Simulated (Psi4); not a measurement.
**P2H4: single-point calculation**

P2H4, computed with B3LYP/6-31G*, RKS (Psi4 1.11).

The geometry comes from this level: PBE0-D4/def2-TZVP.

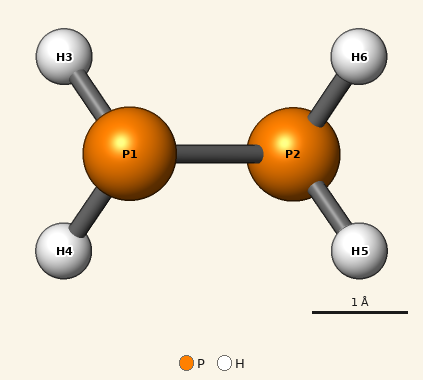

*The input geometry (ball-and-stick view, seen on its broad side; atoms are numbered from 1 in the order of the input).*

Bond lengths as drawn: H–P 1.42 Å and P–P 2.23 Å.

### Input file (h4p2.inp)
```
memory 1600 MB

molecule molecule1 {
  0 1
  P      0.68993901    -1.98194476    -0.15552446
  P     -0.69012798     1.98251168     0.14758761
  H     -0.93919388    -2.87540727     1.78579119
  H     -1.08111232    -2.63219952    -2.06906113
  H      0.95015430     2.88107645    -1.78182276
  H      1.07034088     2.62596342     2.07302956
  units au
  symmetry c1
}

set globals {
  basis 6-31G*
  puream true
  scf_type pk
  dft_radial_points 150
  dft_spherical_points 974
}

energy_value = energy('b3lyp')
print_variables()
```

Launched with:
```bash
psi4 -i h4p2.inp -o h4p2.out -n 1
```

### Output
```
Psi4 1.11 release

   => Loading Basis Set <=

    Name: 6-31G*
    Role: ORBITAL
    Keyword: BASIS

         ---------------------------------------------------------
                                   SCF
                              RKS Reference
                        1 Threads,   1525 MiB Core
         ---------------------------------------------------------

  ==> Geometry <==

    Molecular point group: c1
    Full point group: C1

    Geometry (in Bohr), charge = 0, multiplicity = 1:

       Center              X                  Y                   Z               Mass
    ------------   -----------------  -----------------  -----------------  -----------------
         P            0.690024835310    -1.982202240930    -0.151919740760    30.973761998420
         P           -0.690042154690     1.982254199070     0.151192329240    30.973761998420
         H           -0.939108054690    -2.875664750930     1.789395909240     1.007825032230
         H           -1.081026494690    -2.632457000930    -2.065456410760     1.007825032230
         H            0.950240125310     2.880818969070    -1.778218040760     1.007825032230
         H            1.070426705310     2.625705939070     2.076634279240     1.007825032230

  Running in c1 symmetry.

  Rotational constants: A =      2.15258  B =      0.19476  C =      0.19342 [cm^-1]
  Rotational constants: A =  64532.86852  B =   5838.88252  C =   5798.62069 [MHz]
  Nuclear repulsion =   88.619053925091251

  Charge       = 0
  Multiplicity = 1
  Electrons    = 34
  Nalpha       = 17
  Nbeta        = 17

  ==> Algorithm <==

  SCF Algorithm Type is PK.
  DIIS enabled.
  MOM disabled.
  Fractional occupation disabled.
  Guess Type is SAD.
  Energy threshold   = 1.00e-06
  Density threshold  = 1.00e-06
  Integral threshold = 1.00e-12

  ==> Primary Basis <==

  Basis Set: 6-31G*
    Blend: 6-31G*
    Number of shells: 24
    Number of basis functions: 44
    Number of Cartesian functions: 46
    Spherical Harmonics?: true
    Max angular momentum: 2

  ==> DFT Potential <==

   => LibXC <=

    Version 7.1.2

   => Composite Functional: B3LYP <=

    B3LYP Hyb-GGA Exchange-Correlation Functional

    Deriv               =              1
    GGA                 =           TRUE
    Meta                =          FALSE

    Exchange Hybrid     =           TRUE
    MP2 Hybrid          =          FALSE

   => Exchange Functionals <=

    0.0800   Slater exchange
    0.7200         Becke 88

   => Exact (HF) Exchange <=

    0.2000               HF

   => Correlation Functionals <=

    0.1900   Vosko, Wilk & Nusair (VWN5_RPA)
    0.8100   Lee, Yang & Parr

   => LibXC Density Thresholds  <==

    XC_HYB_GGA_XC_B3LYP:  1.00E-15

   => Molecular Quadrature <=

    Radial Scheme          =       TREUTLER
    Pruning Scheme         =           NONE
    Nuclear Scheme         =       TREUTLER

    Blocking Scheme        =         OCTREE
    BS radius alpha        =              1
    Pruning alpha          =              1
    Radial Points          =            150
    Spherical Points       =            974
    Total Points           =         830672
    Total Blocks           =           5571
    Max Points             =            256
    Max Functions          =             43
    Weights Tolerance      =       1.00E-15

  ==> Integral Setup <==

  Using in-core PK algorithm.
   Calculation information:
      Number of atoms:                   6
      Number of AO shells:              24
      Number of primitives:             70
      Number of atomic orbitals:        46
      Number of basis functions:        44

      Integral cutoff                 1.00e-12
      Number of threads:                 1

  Performing in-core PK
  Using 981090 doubles for integral storage.
  We computed 43757 shell quartets total.
  Whereas there are 45150 unique shell quartets.

  ==> DiskJK: Disk-Based J/K Matrices <==

    J tasked:                  Yes
    K tasked:                  Yes
    wK tasked:                  No
    Memory [MiB]:              218
    Schwarz Cutoff:          1E-12

  Cached 100.0% of DFT collocation blocks in 0.904 [GiB].

  Minimum eigenvalue in the overlap matrix is 6.1198245329E-03.
  Reciprocal condition number of the overlap matrix is 1.4904573866E-03.
    Using symmetric orthogonalization.

  ==> Pre-Iterations <==

  SCF Guess: Superposition of Atomic Densities via on-the-fly atomic UHF (no occupation information).

   -------------------------
    Irrep   Nso     Nmo
   -------------------------
     A         44      44
   -------------------------
    Total      44      44
   -------------------------

  ==> Iterations <==

                        Total Energy        Delta E     RMS |[F,P]|

   @RKS iter SAD:  -684.77555083791492   -6.84776e+02   0.00000e+00
   @RKS iter   1:  -685.03530565131314   -2.59755e-01   5.91293e-03 DIIS/ADIIS
   @RKS iter   2:  -685.05343992344388   -1.81343e-02   4.99857e-03 DIIS/ADIIS
   @RKS iter   3:  -685.08926757764470   -3.58277e-02   4.16205e-04 DIIS/ADIIS
   @RKS iter   4:  -685.08951548780010   -2.47910e-04   5.02804e-05 DIIS
   @RKS iter   5:  -685.08951938690643   -3.89911e-06   6.48045e-06 DIIS
   @RKS iter   6:  -685.08951944580394   -5.88975e-08   9.74053e-07 DIIS
  Energy and wave function converged.

  ==> Post-Iterations <==

   Electrons on quadrature grid:
      Ntotal   =   34.0000000047 ; deviation = 4.693e-09

    Orbital Energies [Eh]
    ---------------------

    Doubly Occupied:

       1A    -77.067299     2A    -77.067274     3A     -6.556362
       4A     -6.556355     5A     -4.717285     6A     -4.717233
       7A     -4.717224     8A     -4.717077     9A     -4.713222
      10A     -4.713151    11A     -0.691226    12A     -0.591976
      13A     -0.417047    14A     -0.370627    15A     -0.346538
      16A     -0.327269    17A     -0.242382

    Virtual:

      18A     -0.008997    19A      0.021670    20A      0.031562
      21A      0.050619    22A      0.109565    23A      0.238119
      24A      0.269376    25A      0.292975    26A      0.304277
      27A      0.324741    28A      0.340873    29A      0.483768
      30A      0.510189    31A      0.566712    32A      0.636359
      33A      0.637560    34A      0.650615    35A      0.658070
      36A      0.685723    37A      0.698453    38A      0.800748
      39A      0.816877    40A      0.876141    41A      0.993334
      42A      1.125265    43A      1.154056    44A      1.176812

    Final Occupation by Irrep:
              A
    DOCC [    17 ]
    NA   [    17 ]
    NB   [    17 ]

  @RKS Final Energy:  -685.08951944580394

   => Energetics <=

    Nuclear Repulsion Energy =             88.6190539250912508
    One-Electron Energy =               -1122.8226731449733506
    Two-Electron Energy =                 387.7923439833945167
    DFT Exchange-Correlation Energy =     -38.6782442093164676
    Empirical Dispersion Energy =           0.0000000000000000
    VV10 Nonlocal Energy =                  0.0000000000000000
    Total Energy =                       -685.0895194458040578

Computation Completed

Properties will be evaluated at   0.000000,   0.000000,   0.000000 [a0]

Properties computed using the SCF density matrix

 Multipole Moments:

 ------------------------------------------------------------------------------------
     Multipole            Electronic (a.u.)      Nuclear  (a.u.)        Total (a.u.)
 ------------------------------------------------------------------------------------

 L = 1.  Multiply by 2.5417464519 to convert [e a0] to [Debye]
 Dipole X            :         -0.0001755            0.0002725            0.0000970
 Dipole Y            :          0.0007402           -0.0008175           -0.0000773
 Dipole Z            :         -0.0097304            0.0114446            0.0017141
 Magnitude           :                                                    0.0017186

 ------------------------------------------------------------------------------------

	total time  =          5 seconds =       0.08 minutes

  Variable Map:
  ----------------------------------------------------------------------------
  "CURRENT ENERGY"              =>    -685.089519445804
  "CURRENT REFERENCE ENERGY"    =>    -685.089519445804
  "DD SOLVATION ENERGY"         =>       0.000000000000
  "DFT FUNCTIONAL TOTAL ENERGY" =>    -685.089519445804
  "DFT TOTAL ENERGY"            =>    -685.089519445804
  "DFT VV10 ENERGY"             =>       0.000000000000
  "DFT XC ENERGY"               =>     -38.678244209316
  "GRID ELECTRONS ALPHA"        =>      17.000000002346
  "GRID ELECTRONS BETA"         =>      17.000000002346
  "GRID ELECTRONS TOTAL"        =>      34.000000004693
  "NUCLEAR REPULSION ENERGY"    =>      88.619053925091
  "ONE-ELECTRON ENERGY"         =>   -1122.822673144973
  "PCM POLARIZATION ENERGY"     =>       0.000000000000
  "PE ENERGY"                   =>       0.000000000000
  "SCF ITERATION ENERGY"        =>    -685.089519445804
  "SCF ITERATIONS"              =>       6.000000000000
  "SCF TOTAL ENERGY"            =>    -685.089519445804
  "TWO-ELECTRON ENERGY"         =>     387.792343983395
  "XC GRID RADIAL POINTS"       =>     150.000000000000
  "XC GRID SPHERICAL POINTS"    =>     974.000000000000
  "XC GRID TOTAL POINTS"        =>  830672.000000000000

  Array Variable Map:
  ----------------------------------------------------------------------------
  "CURRENT DIPOLE"              =>       0.000096950389 ... 0.001714121461 1 by 3
  "SCF DIPOLE"                  =>       0.000096950389 ... 0.001714121461 1 by 3
  "SCF TOTAL ENERGIES"          =>    -684.775550837915 ... -685.089519445804 1 by 7

    Psi4 run time: 0:00:05.04
```

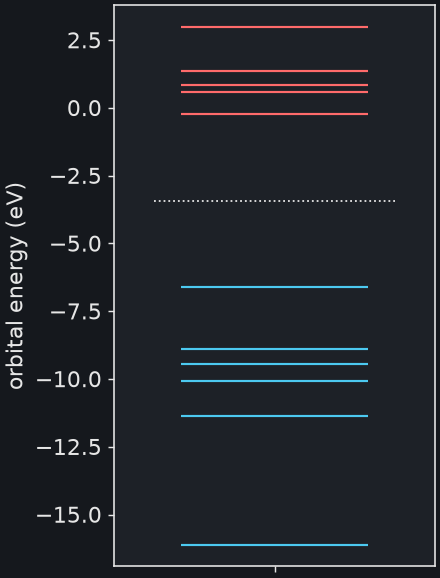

*Orbital energies near the frontier; the dotted line parts filled from empty levels, and levels within 0.02 eV of each other stand side by side.*

Highest filled −6.60 eV, lowest empty −0.24 eV, 6.36 eV apart.

### Results in brief

| quantity | value |
| --- | --- |
| outcome | converged |
| total energy | −685.089519 hartree |
| basis functions | 44 |
| HOMO | −6.60 eV |
| LUMO | −0.24 eV |
| dipole moment | 0.00 D |
| hardware | 1 thread of AMD EPYC (Zen 5), 16 GiB of memory available, shared host |
| wall time | 5.7 s |
| peak memory | 1.2 GiB |
